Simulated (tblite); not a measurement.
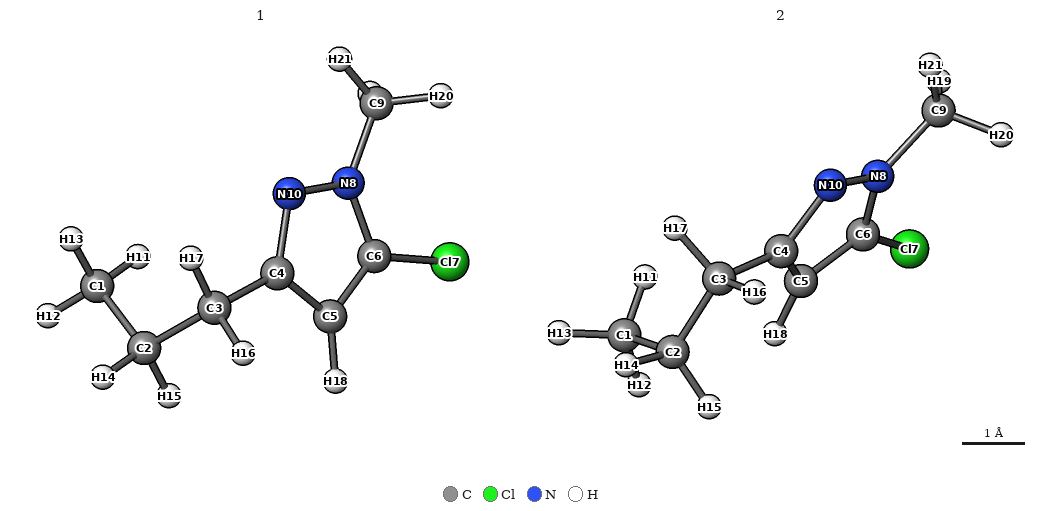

Two geometries of C7H11ClN2, drawn at one scale. One is the start of a relaxation, the other its converged end. The picture is a ball-and-stick view, seen from a free direction.

Theory: tblite, GFN2-xTB geometry optimisation, gas phase. 

Question: Which geometry has the lower energy?

Answer: Structure 1 is the relaxed one. H18 moves most after the best rigid fit: 1.74 Å. By element the largest moves are H 1.74 Å, Cl 1.27 Å, C 1.10 Å, N 0.43 Å. Some distances before and after: C2–C3 1.479 → 1.533 Å, C6–Cl7 1.754 → 1.708 Å, N8–C9 1.470 → 1.434 Å, C4–N10 1.356 → 1.323 Å. Among the angles between lasting bonds that change: Cl7–C6–N8 129.0° → 121.2°, C3–C2–H15 115.4° → 109.2°, C4–C5–C6 109.8° → 104.1°. Groups turn about C3–C4 by about 65°, C1–C2 by about 55°. Over 216 geometry steps the energy falls by 15.6 kcal/mol.
